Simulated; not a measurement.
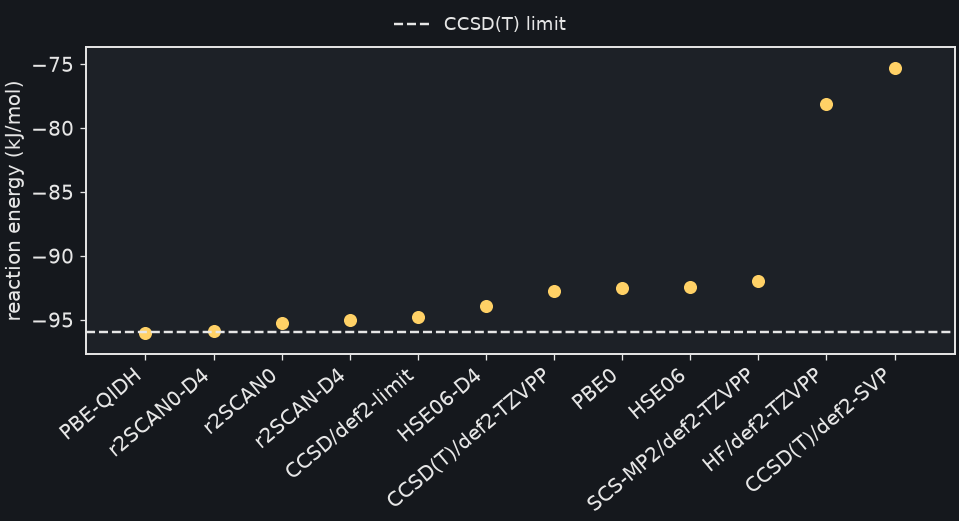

Electronic reaction energy of CH₇BOSi (B[SiH2]OC) + CH₆BFSi (B[SiH2]CF) → C₂H₈BFSi (B[SiH](C)CF) + BSiH₅O (B[SiH2]O) (SMILES in brackets) at several levels (functionals in def2-TZVPP unless a basis is named), isolated molecules at PBE0-D4 triple-zeta geometries, minima by their frequencies, no zero-point or thermal terms. The line is frozen-core CCSD(T) at the basis limit (MP2 extrapolated from triple and quadruple zeta, plus CCSD(T) less MP2 in a smaller set). PBE-QIDH holds a correlation term that converges slowly with the basis, so part of the distance to the limit is basis error. No dispersion term is added to PBE-QIDH, r2SCAN0, PBE0 and HSE06. The distance of CCSD(T)/def2-TZVPP, SCS-MP2/def2-TZVPP and CCSD(T)/def2-SVP to the limit includes basis error.

### What do zero-point energy and temperature add?

Zero-point change 1.6 kJ/mol; at 298.15 K and 1 bar the CCSD(T) limit plus thermal terms gives an enthalpy of reaction of −94.1 and a free energy of −92.0 kJ/mol (harmonic PBE0-D4 modes, ideal gas).

### Which level comes closest to the line (CCSD(T) limit), and which misses most?

Closest PBE-QIDH (−96.0 kJ/mol) and r2SCAN0-D4 (−95.9 kJ/mol), against −96.0 kJ/mol; farthest CCSD(T)/def2-SVP (−75.3 kJ/mol).

Caveats: one conformer of each flexible molecule.
